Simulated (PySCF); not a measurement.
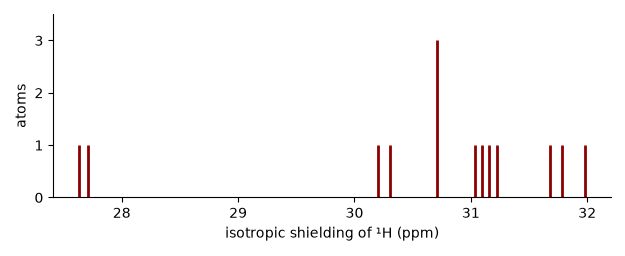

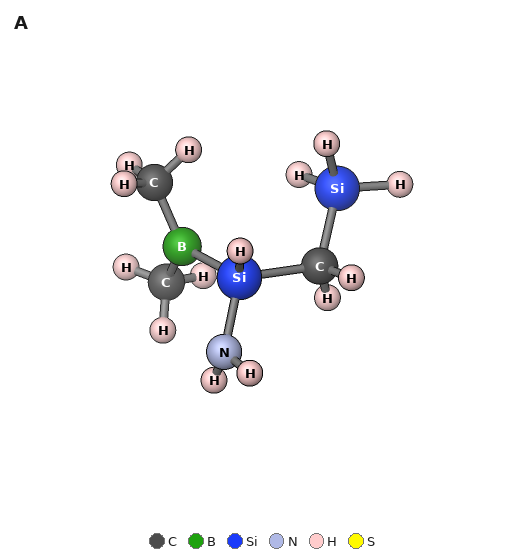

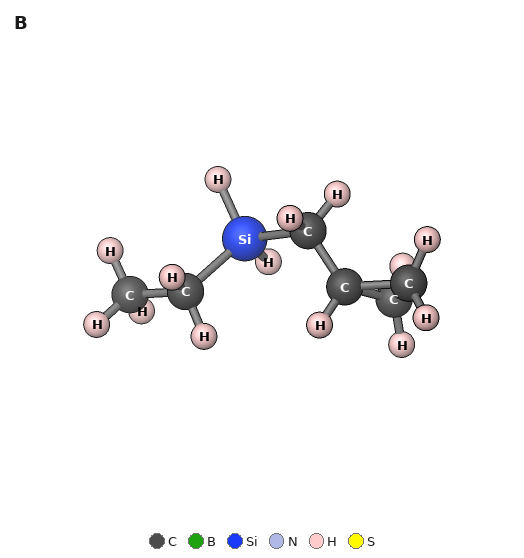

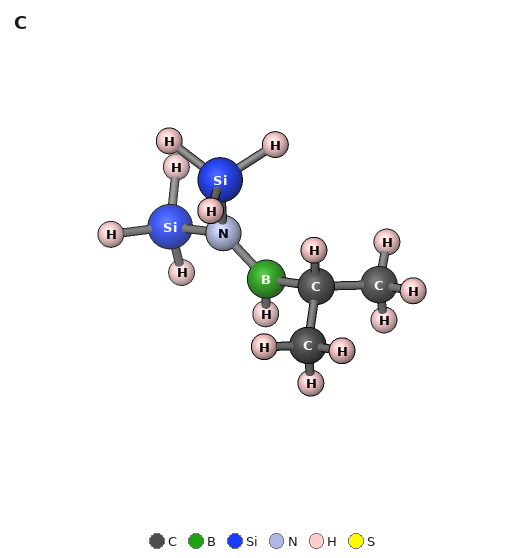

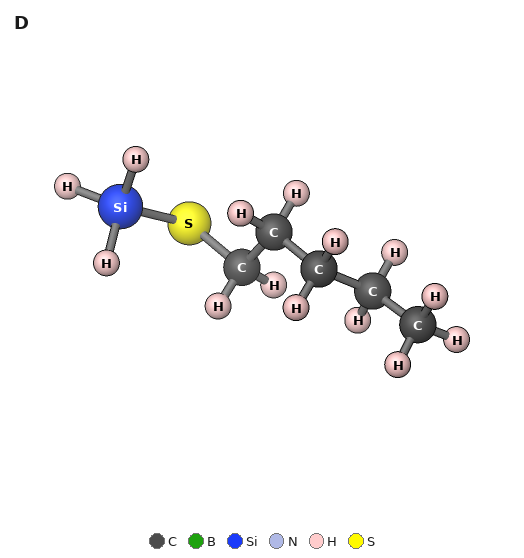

The sticks are computed shieldings of one of the molecules, for one fixed geometry (GFN2-xTB) with near-equal lines merged to their mean. Low shielding means a high chemical shift. Method: GIAO PBE0/pcSseg-1 NMR shielding, non-relativistic, gas phase (PySCF 2.14.0).

### Which molecule gives this pattern?

B, `CC[SiH2]CC1CC1`. Its 14 H atoms give lines at 27.63, 27.71, 30.20, 30.31, 30.71 (3 atoms), 31.03, 31.09, 31.16, 31.22, 31.68, 31.79, 31.98 ppm.

The geometry is semi-empirical. Around B, Si such bond lengths and angles can be off by a tenth of an ångström or more and by several degrees, and values that hang on the shape move with them.

Time and hardware: 4 timed runs behind this (PBE0/pcSseg-1 NMR shielding; inputs of 21 atoms) took 52 to 75 s of wall time each, on one thread of Arm Neoverse N1. The hosts were shared with other jobs, which can slow a run.
